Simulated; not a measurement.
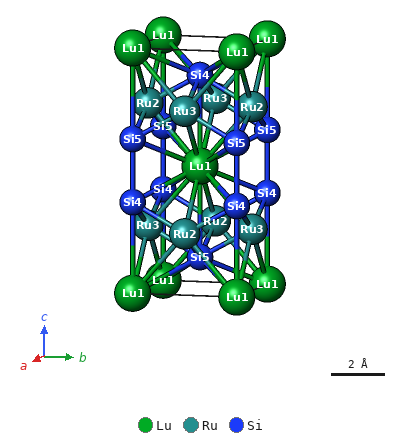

Fig. 1: The structure (ball-and-stick view of the cell 2 times as large as that of the calculation, set on its symmetry axes, seen slightly off an axis; atoms are numbered from 1 in the order of the input). An atom can appear more than once, as a periodic image.

## Run report: LuRu₂Si₂, single-point calculation

LuRu₂Si₂ (I4/mmm, 5 atoms in the cell), computed with DFT, PBE, plane waves, PAW, no spin polarisation.

The structure was built on a prototype by a generator; it need not be a known phase. Some settings of this run were made unusual or wrong on purpose. Figures and captions count atoms from 1; the log counts them from 0 in places.

Input file:
```yaml
crystal:
  lattice:
    - [-2.065408547687, 2.065408547687, 4.7059099656]
    - [2.065408547687, -2.065408547687, 4.7059099656]
    - [2.065408547687, 2.065408547687, -4.7059099656]
  atoms:
    - { symbol: Lu, position: [3.359506889897e-20, 3.359506889897e-20, 2.65557971653e-35] }
    - { symbol: Ru, position: [0.75, 0.25, 0.5] }
    - { symbol: Ru, position: [0.25, 0.75, 0.5] }
    - { symbol: Si, position: [0.3710023568335, 0.3710023568335, 6.543957549381e-35] }
    - { symbol: Si, position: [0.6289976431665, 0.6289976431665, 1.020926018349e-34] }
basis:
  ecutwfc: 420
  ecutrho_ratio: 4
kpoints:
  mp_grid: { grid: [1, 1, 1] }
hamiltonian:
  xc: pbe
scf:
  occupations: { method: gaussian, width: 0.05 }
  max_iter: 50
output:
  forces: true
  stress: true
```

Machine: 8 threads of Arm Neoverse V2, 24 GiB of memory available, shared host.

Run as:
```bash
dft run input.yaml --threads 8 --pin off --max-ram 12288MiB --backend cpu --events-out ev --progress --plain --runs-dir out
```

What the program printed:
```
Engine: dft, aarch64-unknown-linux-gnu
Pseudopotentials: kind: paw
Pseudopotential: Lu, paw, valence charge 25, recommended cutoff 420 eV (normal), Lu.paw
Pseudopotential: Ru, paw, valence charge 16, recommended cutoff 420 eV (normal), Ru.paw
Pseudopotential: Si, paw, valence charge 4, recommended cutoff 420 eV (normal), Si.paw
Functional definition: PBE
  parameter kappa = 0.804
  parameter beta = 0.06672455060314922
  exchange = pbe_x(kappa = kappa, mu = beta*pi^2/3)
  correlation = pbe_c(beta = beta)
Crystal: 5 atoms, lattice volume = 80.300 Å³
Basis set: ecut = 420 eV, 1555 PW (Γ), exchange–correlation on 80×80×80 points (8 copies of the dense FFT grid, shifted against one another)
Bands: 39, of which v1, the nominal top of the filled ones, is band 33 counted from 1 (32 counted from 0)
Symmetry: 16 space group operations
Space group: I4/mmm (ITA 139), of the structure as read, at distance tolerance 4.3e-5 Å
k-points: 1
Non-local potential: Lu, projectors of the file, l = 0: 3, l = 1: 2, l = 2: 2, l = 3: 3
Non-local potential: Ru, projectors of the file, l = 0: 3, l = 1: 2, l = 2: 2, l = 3: 1
Non-local potential: Si, projectors of the file, l = 0: 2, l = 1: 2, l = 2: 2
PAW form: soft (Blöchl's): semilocal exchange-correlation on the pseudo side does not see the compensation charge
PAW one-centre angular grid: Lu, 590 points (default); XC on 64 Gauss nodes
PAW one-centre angular grid: Ru, 590 points (default); XC on 64 Gauss nodes
PAW one-centre angular grid: Si, 110 points (default); XC on 64 Gauss nodes
Initial density: superposition of atomic densities (neutral atoms: chi_scale 0, normalization atom), corrected by the library's trained network
Initial wavefunctions: pseudopotential atomic-orbital guess
Functional: x = pbe(κ = 0.804, μ = 0.2195149727645171), c = pbe(β = 0.06672455060314922)
SCF iter   1: F=—  HF=-27758.341938 eV  |F-HF|=—  |Δ(HF+E_count)|=         —  Δρ=6.35e-2  dr2=3.43e0  ethr=1.77e-3  ⟨swp⟩=8.0  Hψ=179  notcnv=0
preconditioner: auto → Resta (q_TF=auto, 2.634 Å⁻¹)  ε∞=10.7  [insulator: Δε(μ)=0.339 eV  Ē_g=9.128 eV  σ=0.050 eV  W_gap=0.50  n_scr=30 (ndim 8)  ℏωp=28.4 eV  f_vac=0.000  D(μ)=23.26/eV (n_scr^D=526)  ε∞_Penn≈10.7]
SCF iter   2: F=—  HF=-27757.980542 eV  |F-HF|=—  |Δ(HF+E_count)|=   3.61e-1  Δρ=3.44e-2  dr2=4.67e-1  ethr=1.77e-3  ⟨swp⟩=3.0  Hψ=85  notcnv=0  defer=1
SCF iter   3: F=—  HF=-27757.915345 eV  |F-HF|=—  |Δ(HF+E_count)|=   6.52e-2  Δρ=1.82e-2  dr2=1.56e-1  ethr=7.18e-4  ⟨swp⟩=2.0  Hψ=75  notcnv=0  defer=1
SCF iter   4: F=—  HF=-27757.889980 eV  |F-HF|=—  |Δ(HF+E_count)|=   2.54e-2  Δρ=4.98e-3  dr2=9.41e-3  ethr=2.40e-4  ⟨swp⟩=4.0  Hψ=67  notcnv=0  defer=1
SCF iter   5: F=—  HF=-27757.890993 eV  |F-HF|=—  |Δ(HF+E_count)|=   1.01e-3  Δρ=2.61e-3  dr2=3.53e-3  ethr=1.45e-5  ⟨swp⟩=3.0  Hψ=83  notcnv=0  defer=1
SCF iter   6: F=—  HF=-27757.888845 eV  |F-HF|=—  |Δ(HF+E_count)|=   2.15e-3  Δρ=1.43e-3  dr2=1.08e-3  ethr=5.43e-6  ⟨swp⟩=3.0  Hψ=90  notcnv=0  defer=1
SCF iter   7: F=—  HF=-27757.888905 eV  |F-HF|=—  |Δ(HF+E_count)|=   6.02e-5  Δρ=3.35e-4  dr2=9.88e-5  ethr=1.65e-6  ⟨swp⟩=2.0  Hψ=69  notcnv=0  defer=1
SCF iter   8: F=—  HF=-27757.888953 eV  |F-HF|=—  |Δ(HF+E_count)|=   4.78e-5  Δρ=3.34e-4  dr2=3.90e-5  ethr=1.52e-7  ⟨swp⟩=2.0  Hψ=71  notcnv=0  defer=1
SCF iter   9: F=—  HF=-27757.888948 eV  |F-HF|=—  |Δ(HF+E_count)|=   5.28e-6  Δρ=7.18e-5  dr2=3.11e-6  ethr=6.00e-8  ⟨swp⟩=2.0  Hψ=69  notcnv=0  defer=1
SCF iter  10: F=—  HF=-27757.888947 eV  |F-HF|=—  |Δ(HF+E_count)|=   5.84e-7  Δρ=1.41e-5  dr2=1.36e-7  ethr=4.79e-9  ⟨swp⟩=2.0  Hψ=71  notcnv=0  defer=1
SCF iter  11: F=-27757.888947 eV  HF=-27757.888947 eV  |F-HF|=4.17e-9  |Δ(HF+E_count)|=   5.68e-9  Δρ=1.98e-6  dr2=5.03e-9  ethr=1.54e-10  ⟨swp⟩=6.0  Hψ=197  notcnv=0
SCF 1 converged in 11 iterations: F = -27757.888947 eV  dr2 = 5.03e-9
  greatest PAW one-centre occupation: 0.998 electrons in one spin orbital (limit 2), on the Ru atom at site 2 (counted from 0), in its partial waves of l = 0
```

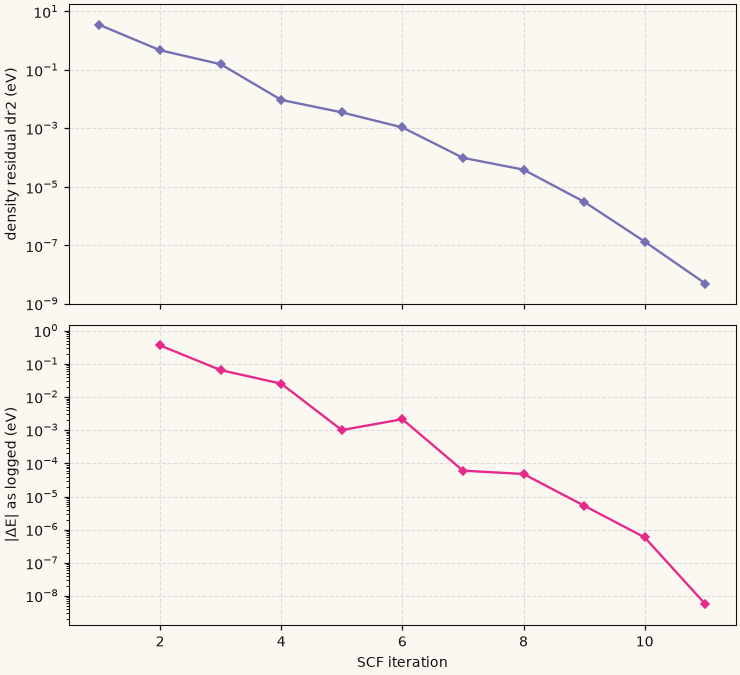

Fig. 2: Convergence of the self-consistent field: density residual dr2 and size of the energy change against the SCF iteration. The residual falls at every step.

```
SCF converged after 11 iterations
Free energy (F): -27757.888947 eV
Harris-Foulkes:  -27757.888947 eV  (|F-HF|=4.17e-9)
Internal energy: -27757.844003 eV  (E = F + TS)
E sigma→0 (E₀):  -27757.866475 eV
Entropy (-TS):   -0.044945 eV (-8.989 meV/atom)
Fermi energy:    16.158769 eV
--- Per-component energies (eV) ---
  E_band       = -150.368296
  E_kinetic    = 1550.865386
  E_local      = -10373.485293  (includes V_loc(G=0)·N_el)
  E_nonlocal   = 1320.350013
  E_hartree    = 4144.326313
  E_xc         = -716.915968
  E_vxc        = -839.643925  (∫ρ·V_xc dr)
  E_paw        = -15322.925759  (= ΣΔE_a)
  E_vpaw       = -97.105977  (= ΣTr[D̂ρ^β])
  E_aug_tail   = -0.000294  (compensation charges beyond the density's cutoff)
  E_ewald      = -8360.058401
  E_smearing   = -0.044945  (= −TS)
  E_closure    = 0.000000  (closes the sum)
  Σ components = -27757.888947   (vs F -27757.888947, Δ=0.00e0)
--- Forces (eV/Å), atoms counted from 1 ---
  atom   1  Lu     0.00000000    -0.00000000     0.00000000
  atom   2  Ru    -0.00000000     0.00000000    -0.00000000
  atom   3  Ru    -0.00000000     0.00000000     0.00000000
  atom   4  Si     0.00000000    -0.00000000     0.53396951
  atom   5  Si    -0.00000000    -0.00000000    -0.53396951
  max |Σ_I F_I| component: 6.25e-25 eV/Å
--- Stress (GPa, compression-positive) ---
       18.077087       0.000000       0.000000
        0.000000      18.077087       0.000000
       -0.000000       0.000000      37.557805
  P = ⅓ Tr σ = 24.5707 GPa (245.707 kbar)
```

Outcome:

```csv
quantity,value
outcome,converged
space group (tolerance 0.01 Å),I4/mmm (139)
electrons treated,65
free energy,−27757.8889 eV
Fermi energy,16.159 eV
pressure,24.57 GPa
largest force (length of the vector),0.534 eV/Å
peak memory,0.35 GiB
```

Diagnosis:

This input holds a deliberate fault: one k-point for a small cell (`kpoints.mp_grid.grid`). One point cannot sample the zone of a small cell. The program still converged, but the numbers can't be taken as results for the intended system.

The run behind this (5 atoms in its input) took 0.41 s (wall time) on 8 threads of Arm Neoverse V2. The machine was shared, and the program was a development build.
